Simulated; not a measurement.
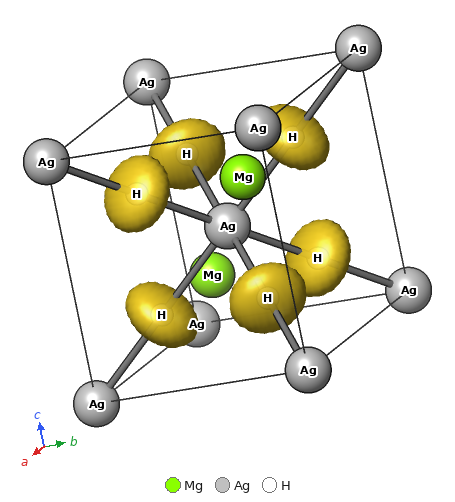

Figure 1: MgAgH3. Isosurface of the electron localisation function at 0.85 (yellow), seen slightly off an axis. Only the valence region is drawn (cores and ρ < 0.01 e/Å³ removed). Sticks mark near contacts.

Space group Pm-3m (the run itself found Fm-3m); a cell that goes back to a database of computed crystals (as listed there, or changed since), not necessarily the ambient phase; started from the CsInF3-225 prototype, which need not be the ambient phase.

Level of theory: DFT, PBEsol, plane waves, PAW.

In a PAW calculation such maps are meaningful between the atoms, not at the nuclei.

```
CELL_PARAMETERS angstrom
0.00000 3.72248 3.72248
3.72248 0.00000 3.72248
3.72248 3.72248 0.00000
ATOMIC_POSITIONS crystal
Mg 0.25000 0.25000 0.25000
Mg 0.75000 0.75000 0.75000
Ag 0.50000 0.50000 0.50000
Ag 0.00000 0.00000 0.00000
H 0.25000 0.25000 0.75000
H 0.25000 0.75000 0.75000
H 0.75000 0.75000 0.25000
H 0.25000 0.75000 0.25000
H 0.75000 0.25000 0.75000
H 0.75000 0.25000 0.25000
```

**Describe the localisation domains.**

The ELF exceeds this value in six regions around hydrogen nuclei, counted in one cell of 10 atoms. Regions shared between cells count once. Profiles from the grid: Ag–H (1.86 Å): the ELF climbs to about 1 towards the hydrogen. Mg–H (2.63 Å): the ELF climbs to about 1 towards the hydrogen: an ionic contact to a hydride ion.

The PBEsol relaxation behind this (10 atoms in its input) took 10 s (wall time) on 4 threads of Arm Neoverse V1, with a peak memory of 0.48 GiB. Command: `dft run input.yaml --threads 4 --pin off --max-ram 4608MiB --backend cpu --events-out ev --progress --plain --runs-dir out`. The host was shared, so the time is rough. The program was a development build.
